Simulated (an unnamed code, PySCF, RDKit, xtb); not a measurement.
# GeSi2H2O: from the formula to a structure, part 3 of 3

Task: start from the formula GeSi2H2O, draw up candidate structures, narrow them down in stages, and characterise the one that lies lowest at 298.15 K.

xtb, the unnamed code and PySCF; isolated molecules. Earlier steps stand in the parts before.

### Step 14. Frequencies after a tight-binding relaxation (GFN2-xTB)

start.xyz

```xyz
6
c427a
Ge    -1.159488     0.354627     0.479728
O     -1.690640     0.186768     3.691293
Si    -2.222632    -0.672059     2.299143
Si    -0.459017     0.815979     2.668591
H     -2.797494    -1.990643     2.718749
H      0.788089     1.034668     3.469901
```

The run is started by

```
$ xtb start.xyz --gfn 2 --ohess tight
```

The program printed (excerpt; [...] marks lines left out):

```text
[...]
         ::                     SUMMARY                     ::
         :::::::::::::::::::::::::::::::::::::::::::::::::::::
         :: total energy             -10.500721849733 Eh    ::
         :: gradient norm              0.000320531787 Eh/a0 ::
         :: HOMO-LUMO gap              0.996675436874 eV    ::
         ::.................................................::
         :: SCC energy               -10.550410010552 Eh    ::
         :: -> isotropic ES            0.056127654931 Eh    ::
         :: -> anisotropic ES         -0.016226231037 Eh    ::
         :: -> anisotropic XC         -0.017846829779 Eh    ::
         :: -> dispersion             -0.004770131460 Eh    ::
         :: repulsion energy           0.049688160818 Eh    ::
         :: add. restraining           0.000000000000 Eh    ::
         :: total charge              -0.000000000000 e     ::
         :::::::::::::::::::::::::::::::::::::::::::::::::::::
[...]
          | TOTAL ENERGY              -10.500721849723 Eh   |
          | TOTAL ENTHALPY            -10.473455534439 Eh   |
          | TOTAL FREE ENERGY         -10.509807790849 Eh   |
          | GRADIENT NORM               0.000320484352 Eh/α |
[...]
```

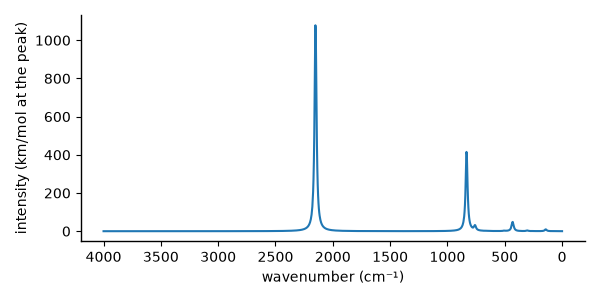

Harmonic infrared spectrum, unscaled, lines broadened by 10 cm⁻¹.

### Step 15. Electronic excitations (TD-B3LYP/def2-SVPD)

An in-house driver calls PySCF's response routines at TD-B3LYP/def2-SVPD; it has no typed input.

The program printed:

```text
coarse grid: 30368 points
cycle   1  E = -2731.8522443874  dE = -8.291e-02  |g| = 8.792e-01  |ddm| = 3.074e+00
cycle   2  E = -2730.6025888374  dE =  1.250e+00  |g| = 2.428e+00  |ddm| = 2.678e+00
cycle   3  E = -2731.9628573412  dE = -1.360e+00  |g| = 2.832e-01  |ddm| = 2.320e+00
cycle   4  E = -2731.9763412251  dE = -1.348e-02  |g| = 2.208e-01  |ddm| = 1.002e+00
cycle   5  E = -2731.9987863145  dE = -2.245e-02  |g| = 7.123e-02  |ddm| = 5.042e-01
cycle   6  E = -2731.9995606341  dE = -7.743e-04  |g| = 9.929e-03  |ddm| = 8.952e-02
cycle   7  E = -2731.9995868618  dE = -2.623e-05  |g| = 1.805e-03  |ddm| = 1.311e-02
cycle   8  E = -2731.9995879828  dE = -1.121e-06  |g| = 5.660e-04  |ddm| = 3.955e-03
final grid: 58848 points
cycle   9  E = -2731.9995408829  dE =  2.811e-08  |g| = 7.051e-04  |ddm| = 2.591e-03
cycle  10  E = -2731.9995407776  dE =  1.052e-07  |g| = 9.438e-04  |ddm| = 2.959e-03
cycle  11  E = -2731.9995410421  dE = -2.644e-07  |g| = 2.282e-04  |ddm| = 1.741e-03
cycle  12  E = -2731.9995410578  dE = -1.568e-08  |g| = 4.288e-05  |ddm| = 3.524e-04
cycle  13  E = -2731.9995410581  dE = -3.647e-10  |g| = 5.025e-06  |ddm| = 4.470e-05
converged SCF energy = -2731.9995410581

Static polarisability (au): isotropic 102.432, principal 74.577 113.143 119.575

Singlet excitations
state   eV       nm        f      main configurations
  1   2.4717    501.6   0.04029   H->L 0.96
  2   3.0718    403.6   0.02667   H->L+1 0.89
  3   3.5358    350.7   0.00019   H-1->L 0.99
  4   3.9675    312.5   0.00319   H-2->L 0.44, H->L+2 0.28, H->L+3 0.27
  5   4.1416    299.4   0.02522   H->L+2 0.48, H-2->L 0.27, H-1->L+1 0.21
  6   4.2060    294.8   0.00182   H->L+4 0.99
  7   4.2948    288.7   0.03272   H-1->L+1 0.76, H->L+2 0.17
  8   4.3471    285.2   0.04189   H->L+3 0.60, H-2->L 0.19

Triplet excitations (Tamm-Dancoff, eV): 1.5558 2.1071 3.2491
```

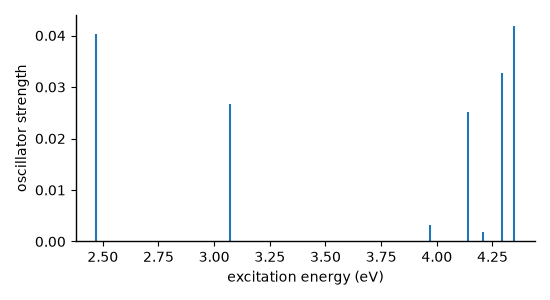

Vertical excitations as sticks.

The roots found:

```
excited state  energy (eV)  strength
            1        2.472    0.0403
            2        3.072    0.0267
            3        3.536    0.0002
            4        3.967    0.0032
            5        4.142    0.0252
            6        4.206    0.0018
            7        4.295    0.0327
            8        4.347    0.0419
```

### Step 16. NMR shieldings (GIAO PBE0/pcSseg-1)

An in-house driver calls PySCF's response routines at GIAO PBE0/pcSseg-1; it has no typed input.

The program printed:

```text
coarse grid: 30368 points
cycle   1  E = -2731.4258459816  dE = -1.509e-01  |g| = 1.115e+00  |ddm| = 2.753e+00
cycle   2  E = -2730.4234563157  dE =  1.002e+00  |g| = 2.314e+00  |ddm| = 2.377e+00
cycle   3  E = -2731.5041088970  dE = -1.081e+00  |g| = 5.058e-01  |ddm| = 2.382e+00
cycle   4  E = -2731.5727788382  dE = -6.867e-02  |g| = 1.287e-01  |ddm| = 9.057e-01
cycle   5  E = -2731.5774860619  dE = -4.707e-03  |g| = 8.582e-02  |ddm| = 3.608e-01
cycle   6  E = -2731.5797259337  dE = -2.240e-03  |g| = 1.250e-02  |ddm| = 1.528e-01
cycle   7  E = -2731.5797650296  dE = -3.910e-05  |g| = 2.366e-03  |ddm| = 1.741e-02
cycle   8  E = -2731.5797666187  dE = -1.589e-06  |g| = 5.195e-04  |ddm| = 4.300e-03
final grid: 58848 points
cycle   9  E = -2731.5797293975  dE =  6.697e-08  |g| = 8.213e-04  |ddm| = 2.458e-03
cycle  10  E = -2731.5797288308  dE =  5.668e-07  |g| = 1.685e-03  |ddm| = 3.776e-03
cycle  11  E = -2731.5797296006  dE = -7.699e-07  |g| = 2.630e-04  |ddm| = 2.342e-03
cycle  12  E = -2731.5797296171  dE = -1.649e-08  |g| = 4.480e-05  |ddm| = 3.065e-04
cycle  13  E = -2731.5797296174  dE = -3.092e-10  |g| = 6.320e-06  |ddm| = 4.264e-05
converged SCF energy = -2731.5797296174

GIAO shielding tensors (ppm)
atom      isotropic    diamagn.    paramagn.     s11        s22        s33       span
  0 Ge    1206.107    2757.244   -1551.137    946.114   1140.503   1531.705    585.591
  1 O       93.734     399.847    -306.113    -87.680    -73.976    442.857    530.537
  2 Si     139.185     879.499    -740.313   -297.910    224.263    491.202    789.112
  3 Si     139.186     879.697    -740.510   -297.915    224.264    491.210    789.126
  4 H       22.862      27.756      -4.894     17.877     20.397     30.312     12.435
  5 H       22.862      27.988      -5.126     17.877     20.397     30.312     12.435
```

Isotropic shieldings, averaged over atoms that the bond graph makes equivalent (absolute, not shifts):

```
   atoms  shielding (ppm)
     Ge1           1206.1
      O2             93.7
Si3, Si4            139.2
  H5, H6            22.86
```

### Step 17. The cation at the same geometry (PBE0/def2-TZVPD)

input.yaml

```yaml
basis:
  gaussian: {orbitals: def2-TZVPD}
crystal:
  periodic: [false, false, false]
  atoms:
    - {symbol: Ge, position_ang: [-1.159488, 0.354627, 0.479728]}
    - {symbol: O, position_ang: [-1.690640, 0.186768, 3.691293]}
    - {symbol: Si, position_ang: [-2.222632, -0.672059, 2.299143]}
    - {symbol: Si, position_ang: [-0.459017, 0.815979, 2.668591]}
    - {symbol: H, position_ang: [-2.797494, -1.990643, 2.718749]}
    - {symbol: H, position_ang: [0.788089, 1.034668, 3.469901]}
total_charge: 1
magnetization: {spin_polarized: true, initial_magnetization: 1}
hamiltonian: {xc: {name: PBE0}}
```

The run is started by

```
$ dft run input.yaml --threads 2 --pin off --max-ram 4350MiB --events-out events.jsonl --progress --plain --runs-dir runs
```

The program printed (excerpt; [...] marks lines left out):

```text
Warning: RAYON_NUM_THREADS=2 ignored (pool sized by the plan → 2); use --threads N
[... 2 set-up lines as earlier in the session ...]
[...]
1304 factors; their error is unknown
[...]
mean field -74330.88982808 eV, -2731.6098178951 hartree, gradient 2.6e-5 eV, S^2 0.758440; 2 other end points of the search recorded, 0 dependent functions left out
reference -74330.88986254 eV, -2731.6098191617 hartree; 35, 34 occupied and 163, 164 virtual orbitals, 1304 factors
Total energy: -74330.88986254 eV, -2731.6098191617 hartree
```

Wall time 16 s (2 threads of Intel Xeon Platinum 8259CL at 2.50GHz (Skylake/Cascade Lake), shared host); peak memory 0.79 GiB.

Difference from the parent: 7.68 eV.

### Step 18. The anion at the same geometry (PBE0/def2-TZVPD)

input.yaml: that of step 17 with these lines changed.

```diff
@@ -1,3 +1,4 @@
 basis:
-  gaussian: {orbitals: def2-TZVPD}
+  gaussian:
+    orbitals: def2-TZVPD
 crystal:
@@ -11,4 +12,9 @@
     - {symbol: H, position_ang: [0.788089, 1.034668, 3.469901]}
-total_charge: 1
-magnetization: {spin_polarized: true, initial_magnetization: 1}
-hamiltonian: {xc: {name: PBE0}}
+total_charge: -1
+magnetization:
+  spin_polarized: true
+  initial_magnetization: 1
+hamiltonian:
+  xc: pbe0
+scf:
+  lower_state_search: "off"
```

The run is started by

```
$ dft run input.yaml --threads 2 --pin off --max-ram 4350MiB --events-out events.jsonl --progress --plain --runs-dir runs
```

The program printed (excerpt; [...] marks lines left out):

```text
Warning: RAYON_NUM_THREADS=2 ignored (pool sized by the plan → 2); use --threads N
[... 2 set-up lines as earlier in the session ...]
[...]
1304 factors; their error is unknown
[...]
mean field -74339.47349764 eV, -2731.9252619332 hartree, gradient 6.2e-6 eV, S^2 0.842111; 0 other end points of the search recorded, 0 dependent functions left out
reference -74339.47353446 eV, -2731.9252632864 hartree; 36, 35 occupied and 162, 163 virtual orbitals, 1304 factors
Total energy: -74339.47353446 eV, -2731.9252632864 hartree
Checks for a lower state left out: stability, starts, cluster_reference, orbital_swaps, neighbouring_geometries, increment
```

Wall time 11 s (2 threads of Intel Xeon Platinum 8259CL at 2.50GHz (Skylake/Cascade Lake), shared host); peak memory 0.71 GiB.

Parent less the species with the added electron: 0.91 eV.

### Step 19. The triplet at the same geometry (PBE0/def2-TZVPD)

input.yaml: that of step 18 with these lines changed.

```diff
@@ -1,4 +1 @@
-basis:
-  gaussian:
-    orbitals: def2-TZVPD
 crystal:
@@ -12,9 +9,6 @@
     - {symbol: H, position_ang: [0.788089, 1.034668, 3.469901]}
-total_charge: -1
-magnetization:
-  spin_polarized: true
-  initial_magnetization: 1
-hamiltonian:
-  xc: pbe0
-scf:
-  lower_state_search: "off"
+basis:
+  gaussian: {orbitals: def2-TZVPD}
+total_charge: 0
+magnetization: {spin_polarized: true, initial_magnetization: 2}
+hamiltonian: {xc: pbe0}
```

The run is started by

```
$ dft run input.yaml --threads 2 --pin off --max-ram 4350MiB --events-out events.jsonl --progress --plain --runs-dir runs
```

The program printed (excerpt; [...] marks lines left out):

```text
Warning: RAYON_NUM_THREADS=2 ignored (pool sized by the plan → 2); use --threads N
[... 2 set-up lines as earlier in the session ...]
[...]
1304 factors; their error is unknown
[...]
mean field -74337.06080832 eV, -2731.8365972363 hartree, gradient 3.2e-5 eV, S^2 2.012367; 2 other end points of the search recorded, 0 dependent functions left out
reference -74337.06084539 eV, -2731.8365985985 hartree; 36, 34 occupied and 162, 164 virtual orbitals, 1304 factors
Total energy: -74337.06084539 eV, -2731.8365985985 hartree
```

Wall time 20 s (2 threads of Intel Xeon Platinum 8259CL at 2.50GHz (Skylake/Cascade Lake), shared host); peak memory 0.8 GiB.

It lies 1.51 eV above the singlet.

### Step 20. Outcome

What follows sums up all 3 parts.

```
                                                       quantity                                                                                 value
                                         lowest structure found                                                   O1[Si@@H]2[Ge][Si@H]12, singlet, Cs
                                                  next finalist                              [O]1[Si][Ge][SiH2]1 ‡, triplet, 2.2 kcal/mol higher in G
                      share at equilibrium, among the finalists                                                                                96.3 %
                                                         funnel  149 starts, 99 minima at GFN2-xTB, 19 screening runs, 5 rescued, 6 relaxed, 4 ranked
harmonic wavenumbers, lowest and highest (PBE0-D3(BJ)/def2-SVP)                                                                     163 and 2205 cm⁻¹
                            rotational constants, same geometry                                                         0.1866, 0.07768, 0.05568 cm⁻¹
                                dipole moment (PBE0/def2-TZVPD)                                                                                0.48 D
                                  HOMO energy (PBE0/def2-TZVPD)                                                                              -5.87 eV
                                  LUMO energy (PBE0/def2-TZVPD)                                                                              -2.41 eV
                                HOMO–LUMO gap (PBE0/def2-TZVPD)                                                                               3.46 eV
                         lowest excitation (TD-B3LYP/def2-SVPD)                                                                   2.47 eV (f = 0.040)
                   strongest of the states computed, same level                                                                   4.35 eV (f = 0.042)
            lowest triplet excitation, same level, Tamm-Dancoff                                                                               1.56 eV
                                     vertical ionisation energy                                                                               7.68 eV
                                     vertical electron affinity                                                                               0.91 eV
                                  vertical triplet less singlet                                                                              +1.51 eV
```

What this shows: `O1[Si@@H]2[Ge][Si@H]12` comes out lowest. The margin, 2.2 kcal/mol, is modest. MP2/def2-TZVP already puts its bonding pattern lowest among the structures in one piece; PBE0-D3(BJ)/def2-SVP and HF/def2-TZVP favour the triplet [O]1[Si][Ge][SiH2]1 ‡. A large T1 diagnostic among the finalists warns that one reference determinant may not suffice. It concerns: the finalist [O]1[Si][GeH][SiH]1 ‡ (singlet); the finalist [O]1[SiH][SiH][Ge]1 ‡ (singlet). 27 minima inside the window were never screened. The search is not exhaustive (a finite list of starts, one conformer a finalist), so a lower isomer can't be ruled out. Patterns outside the rules of the enumeration were met only by chance. The lowest isomer need not be the one that is made and kept in a bottle, which depends on barriers.

‡ marks the bonded skeleton alone, with all bonds drawn single: no Lewis structure was assigned that passes a check against the bond lengths.
